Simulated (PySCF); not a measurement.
## NMR shielding calculation, with input and output: Si4NH9Cl2O

Si4NH9Cl2O, SMILES [SiH3]O[Si@@H](Cl)N[Si@H]([SiH3])Cl, computed with GIAO B3LYP/6-31G* NMR shielding, non-relativistic, gas phase (PySCF 2.14.0).

The geometry comes from this level: GFN2-xTB. Figures and captions count atoms from 1; the log counts them from 0 in places.

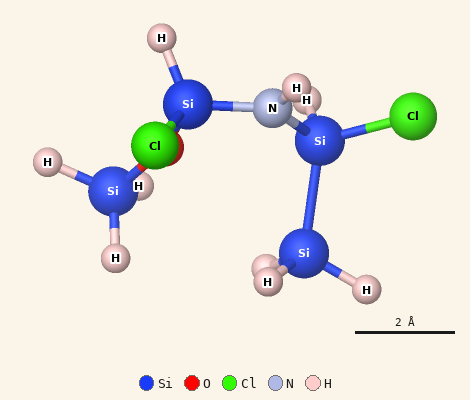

**Figure 1.** The input geometry (ball-and-stick view, seen at a tilt). Bond lengths as drawn: Cl–Si 2.00 to 2.03 Å, H–N 1.01 Å, H–Si 1.45 to 1.47 Å, N–Si 1.72 to 1.74 Å, O–Si 1.61 to 1.63 Å and Si–Si 2.31 Å.

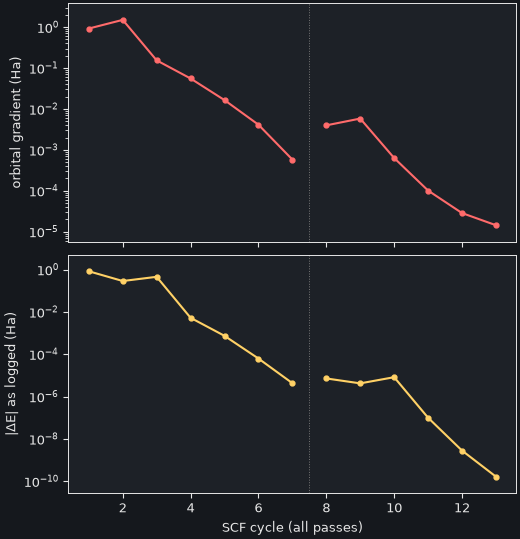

**Figure 2.** Convergence of the self-consistent field: orbital gradient and size of the energy change against the SCF cycle. The dotted line marks the change from a coarse to the final integration grid. The first 7 cycles use a coarse grid, the final grid takes over at cycle 8, and the field converges after 13 cycles in all.

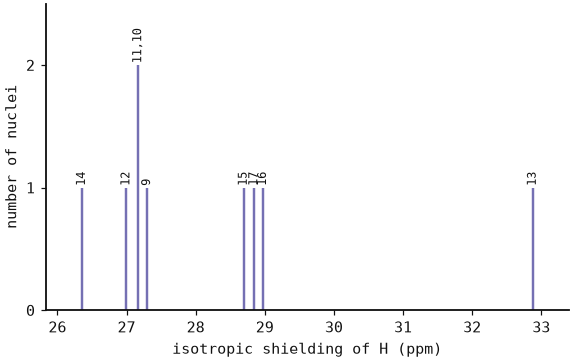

**Figure 3.** Isotropic shieldings of the hydrogen nuclei in this fixed geometry, labelled by atom number; shielding grows to the right, so chemical shift grows to the left. The least shielded is H14 (26.4 ppm), the most shielded H13 (32.9 ppm).

The input and output of the run follow.

Input:
```
{"job": {"xc": "B3LYP", "basis": "6-31G*", "kind": "nmr", "pop": false}, "charge": 0, "multiplicity": 1}
Si     2.224385    -1.208936     0.381301
O      1.289495     0.119646     0.309778
Si     0.966264     1.663528    -0.017975
Cl     1.816473     2.190189    -1.751121
N     -0.743159     1.712659    -0.167903
Si    -1.844935     0.419462     0.213178
Si    -1.558009    -1.373905    -1.220207
Cl    -3.660944     1.312277     0.017778
H      1.550523    -2.031119     1.381424
H      3.563935    -0.796766     0.798640
H      2.232467    -1.801362    -0.953351
H      1.485607     2.477621     1.067569
H     -1.138874     2.587965    -0.468687
H     -1.713264     0.162497     1.654020
H     -0.711939    -1.055175    -2.376279
H     -2.832930    -1.864571    -1.761525
H     -0.932095    -2.501980    -0.518925
```

The first line tells a small driver script what to run in PySCF; the rest is the geometry in Å.

Launch command:
```bash
OMP_NUM_THREADS=1 python <driver script> task.json out
```

The program's output:
```
coarse grid: 17472 points
cycle   1  E = -2213.9121757530  dE =  8.297e-01  |g| = 9.245e-01  |ddm| = 3.880e+00
cycle   2  E = -2213.6248508224  dE =  2.873e-01  |g| = 1.507e+00  |ddm| = 2.098e+00
cycle   3  E = -2214.0791425225  dE = -4.543e-01  |g| = 1.542e-01  |ddm| = 1.433e+00
cycle   4  E = -2214.0843913801  dE = -5.249e-03  |g| = 5.554e-02  |ddm| = 2.352e-01
cycle   5  E = -2214.0851291666  dE = -7.378e-04  |g| = 1.645e-02  |ddm| = 6.897e-02
cycle   6  E = -2214.0851916712  dE = -6.250e-05  |g| = 4.118e-03  |ddm| = 2.157e-02
cycle   7  E = -2214.0851959551  dE = -4.284e-06  |g| = 5.785e-04  |ddm| = 5.452e-03
final grid: 141744 points
cycle   8  E = -2213.9626857316  dE = -7.162e-06  |g| = 3.973e-03  |ddm| = 1.898e-02
cycle   9  E = -2213.9626815380  dE =  4.194e-06  |g| = 5.818e-03  |ddm| = 1.119e-02
cycle  10  E = -2213.9626897545  dE = -8.217e-06  |g| = 6.317e-04  |ddm| = 6.626e-03
cycle  11  E = -2213.9626898544  dE = -9.981e-08  |g| = 1.010e-04  |ddm| = 8.313e-04
cycle  12  E = -2213.9626898572  dE = -2.803e-09  |g| = 2.846e-05  |ddm| = 1.617e-04
cycle  13  E = -2213.9626898573  dE = -1.646e-10  |g| = 1.435e-05  |ddm| = 4.018e-05
converged SCF energy = -2213.9626898573

GIAO shielding tensors (ppm)
atom      isotropic    diamagn.    paramagn.     s11        s22        s33       span
  0 Si     429.992     882.409    -452.417    405.350    405.733    478.893     73.544
  1 O      285.057     396.961    -111.903    244.598    287.859    322.715     78.117
  2 Si     436.907     882.541    -445.634    415.856    436.545    458.319     42.463
  3 Cl     881.447    1149.053    -267.606    795.209    832.992   1016.141    220.932
  4 N      216.950     322.189    -105.239    165.399    206.535    278.916    113.517
  5 Si     393.975     879.508    -485.533    364.474    405.849    411.602     47.128
  6 Si     481.366     882.903    -401.537    459.701    485.943    498.454     38.754
  7 Cl     961.873    1147.047    -185.175    848.693    998.078   1038.846    190.153
  8 H       27.295      31.693      -4.398     23.609     25.905     32.372      8.764
  9 H       27.181      29.348      -2.167     23.261     25.542     32.740      9.479
 10 H       27.151      31.476      -4.326     23.838     25.861     31.754      7.916
 11 H       26.995      29.418      -2.423     23.464     24.096     33.425      9.961
 12 H       32.875      29.969       2.906     24.737     32.353     41.535     16.797
 13 H       26.352      31.110      -4.758     22.737     25.192     31.125      8.388
 14 H       28.694      32.472      -3.778     25.411     28.474     32.195      6.784
 15 H       28.971      29.828      -0.856     25.223     27.239     34.452      9.229
 16 H       28.845      32.560      -3.714     25.523     27.969     33.045      7.522
```

Key numbers:

- outcome: converged
- total energy: −2213.962690 hartree
- HOMO: −7.19 eV
- LUMO: −0.58 eV
- dipole moment: 1.64 D
- isotropic shielding, Si: 394.0 to 481.4 ppm
- isotropic shielding, O: 285.1 ppm
- isotropic shielding, Cl: 881.4 to 961.9 ppm
- isotropic shielding, N: 217.0 ppm
- isotropic shielding, H: 26.4 to 32.9 ppm
- hardware: 1 CPU thread, shared host
- wall time: 24 s
- peak memory: 1.1 GiB

Hardware: one thread of Arm Neoverse V1. The machine was shared with other jobs.
